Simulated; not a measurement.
# Nd²⁺ in [Xe] 4f3 5d1: an all-electron calculation

Wanted: eigenvalues, radial structure and energy terms of the neodymium ion Nd2+.

The numbers are computed with a radial shooting solver on a logarithmic mesh, Libxc functionals (Dirac Kohn-Sham, PBE, spin-unpolarised, spherical densities, point nucleus; open shells fill j = l - 1/2 first), except any that are marked as measured or tabulated.

## 1. Starting point

- element: neodymium (Z = 60)
- charge: +2
- electrons: 58
- configuration: [Xe] 4f3 5d1

In the logs a row gives level, spin channel, occupation and eigenvalue; Etot, Ekin, Encl (electron-nucleus), Eh (Hartree) and Exc are energies, all in hartree; err is the last residual, it the number of iterations.

## 2. The calculation

The run's settings:

```text
Z 60
configuration [Xe] 4f3 5d1
relativity Dirac
functional pbe,pbe
spin unpolarised
j_filling energy
nucleus point
c 137.035999084
```

Output:

```text
1s1/2   1   2.0000       -1594.26835728
2s1/2   1   2.0000        -258.34508188
2p1/2   1   2.0000        -244.42813790
2p3/2   1   4.0000        -225.31710462
3s1/2   1   2.0000         -56.63926638
3p1/2   1   2.0000         -50.70034150
3p3/2   1   4.0000         -46.88600076
3d3/2   1   4.0000         -36.55017561
3d5/2   1   6.0000         -35.72600432
4s1/2   1   2.0000         -11.84619669
4p1/2   1   2.0000          -9.60289604
4p3/2   1   4.0000          -8.77155086
4d3/2   1   4.0000          -5.08324841
4d5/2   1   6.0000          -4.93555003
4f5/2   1   3.0000          -0.73981264
4f7/2   1   0.0000          -0.72307962
5s1/2   1   2.0000          -2.08286175
5p1/2   1   2.0000          -1.46746721
5p3/2   1   4.0000          -1.34757846
5d3/2   1   1.0000          -0.55730714
5d5/2   1   0.0000          -0.54651287
Etot -9629.194163652845
Ekin 10385.741635089526
Encl -23488.475995449793
Eh 3696.0372877179816
Exc -222.49709101055925
err 3.3832535880253403e-09
it 14
```

## 3. Orbitals and density

Radial moments (bohr):

| level | occupation | energy (eV) | <r> | outermost maximum (interpolated) | 90 % within | nodes |
| --- | --- | --- | --- | --- | --- | --- |
| 1s1/2 | 2 | -43382 | 0.02363 | 0.0151 | 0.0426 | 0 |
| 2s1/2 | 2 | -7029.9 | 0.1005 | 0.0856 | 0.156 | 1 |
| 2p1/2 | 2 | -6651.2 | 0.08422 | 0.0651 | 0.139 | 0 |
| 2p3/2 | 4 | -6131.2 | 0.09064 | 0.0705 | 0.147 | 0 |
| 3s1/2 | 2 | -1541.2 | 0.2659 | 0.244 | 0.391 | 2 |
| 3p1/2 | 2 | -1379.6 | 0.2557 | 0.231 | 0.384 | 1 |
| 3p3/2 | 4 | -1275.8 | 0.2681 | 0.243 | 0.402 | 1 |
| 3d3/2 | 4 | -994.58 | 0.2395 | 0.194 | 0.374 | 0 |
| 3d5/2 | 6 | -972.15 | 0.2434 | 0.197 | 0.380 | 0 |
| 4s1/2 | 2 | -322.35 | 0.6063 | 0.565 | 0.871 | 3 |
| 4p1/2 | 2 | -261.31 | 0.6224 | 0.573 | 0.905 | 2 |
| 4p3/2 | 4 | -238.69 | 0.6503 | 0.597 | 0.946 | 2 |
| 4d3/2 | 4 | -138.32 | 0.6977 | 0.613 | 1.05 | 1 |
| 4d5/2 | 6 | -134.30 | 0.7075 | 0.621 | 1.06 | 1 |
| 5s1/2 | 2 | -56.678 | 1.447 | 1.31 | 2.08 | 4 |
| 5p1/2 | 2 | -39.932 | 1.617 | 1.43 | 2.35 | 3 |
| 5p3/2 | 4 | -36.669 | 1.699 | 1.50 | 2.48 | 3 |
| 4f5/2 | 3 | -20.131 | 0.9864 | 0.649 | 1.69 | 0 |
| 4f7/2 | 0 | -19.676 | 0.9974 | 0.653 | 1.71 | 0 |
| 5d3/2 | 1 | -15.165 | 2.449 | 1.98 | 3.74 | 2 |
| 5d5/2 | 0 | -14.871 | 2.490 | 2.02 | 3.80 | 2 |

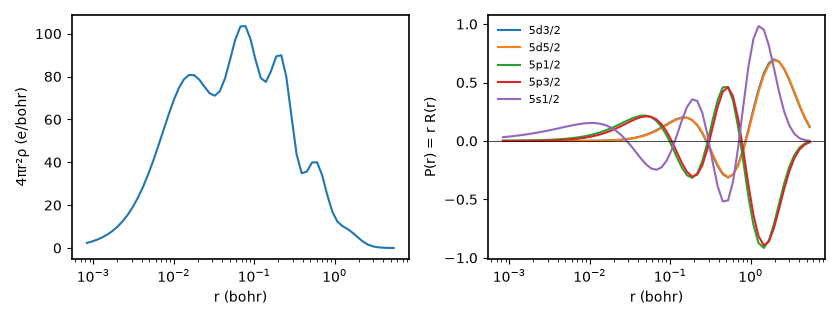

Radial density (left) and radial functions of outer levels (right).

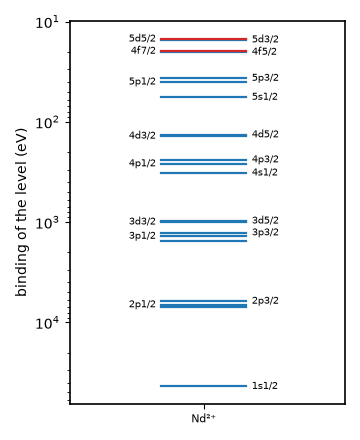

Level scheme on a logarithmic scale; filled levels blue, empty ones red.

Slater integrals of the outer shells (eV):

| integral | shells | value |
| --- | --- | --- |
| F0 | 5d3/2, 5d3/2 | 10.047 |
| F2 | 5d3/2, 5d3/2 | 5.229 |
| F4 | 5d3/2, 5d3/2 | 3.450 |
| F0 | 5d3/2, 4f5/2 | 12.732 |
| F2 | 5d3/2, 4f5/2 | 3.456 |
| F4 | 5d3/2, 4f5/2 | 1.753 |
| G1 | 5d3/2, 4f5/2 | 1.872 |
| G3 | 5d3/2, 4f5/2 | 1.449 |
| G5 | 5d3/2, 4f5/2 | 1.088 |
| F0 | 5d3/2, 5p3/2 | 11.611 |

X-ray form factor f at sin θ/λ (1/Å): 0.05: 57.19, 0.15: 51.88, 0.25: 45.07, 0.4: 36.68, 0.6: 28.98, 1: 19.55, 1.5: 14.30.

## 4. What came out

| quantity | value |
| --- | --- |
| total energy | -9629.1942 hartree |
| exchange-correlation share of it | 2.31 % |
| −T/E | 1.0786 |
| highest occupied level | 5d3/2, -15.165 eV |
| most extended occupied level | 5d3/2, <r> = 2.45 bohr |
| radius at density 0.001 e/bohr³ | 3.81 bohr |
| maxima of the radial density | 4 |

5 principal shells are occupied and 4 maxima appear in the radial density; where shells overlap, one shows as a shoulder or not at all. Relativity lifts −T/E to 1.079. This is not the tabulated ground configuration, so its levels and sizes aren't those of the ground state, and no measured value stands beside it.

The run behind this took 0.14 s of wall time on one thread (processor not recorded).
